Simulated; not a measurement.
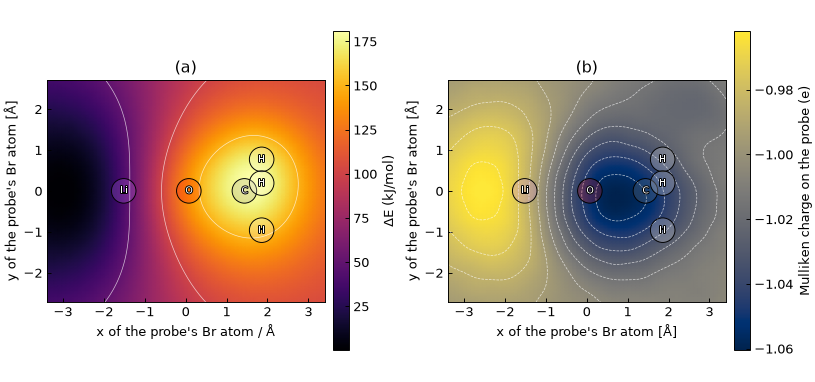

CH₃LiO (SMILES [Li][O]C) with the probe Br-. 
- The probe is moved over a plane parallel to the molecule's main plane, 2.96 Å above it.
- Coordinates scanned: (1) x of the probe's Br atom; (2) y of the probe's Br atom.
- Nothing is relaxed (molecule and probe rigid).
- The grid has 21 × 17 points.
- Points are written as (first, second).
- Energies: kJ/mol, counted from the lowest grid point.
- Level of theory: RHF/def2-SVPD.

Panel (a) is the energy; panel (b) is the computed Mulliken charge on the probe, in e.

The picture shows a smooth colour map with a few white contour lines, labelled circles for the molecule's atoms, projected on the plane. Between grid points the surface is interpolated.

How does the Mulliken charge on the probe vary over the map, and what is it at the lowest grid point?

Answer. Leaving out the highest fifth of the energies, it runs from −1.05 e at (0.00 Å, −0.34 Å) [nearest 1 O at 2.98 Å] to −0.96 e at (−2.72 Å, 0.00 Å) [nearest 1 Li at 3.20 Å]. At the lowest grid point, (−3.06 Å, 0.00 Å) [nearest 1 Li at 3.34 Å], it is −0.96 e.

The run behind this (7 atoms in its input) needed 35 min of wall time on one thread of Arm Neoverse N1. The command was `dft run input.yaml --threads 1 --pin off --max-ram 2560MiB --backend cpu --events-out ev --progress --plain --runs-dir out`. The host was shared with other jobs. The program was a development build.
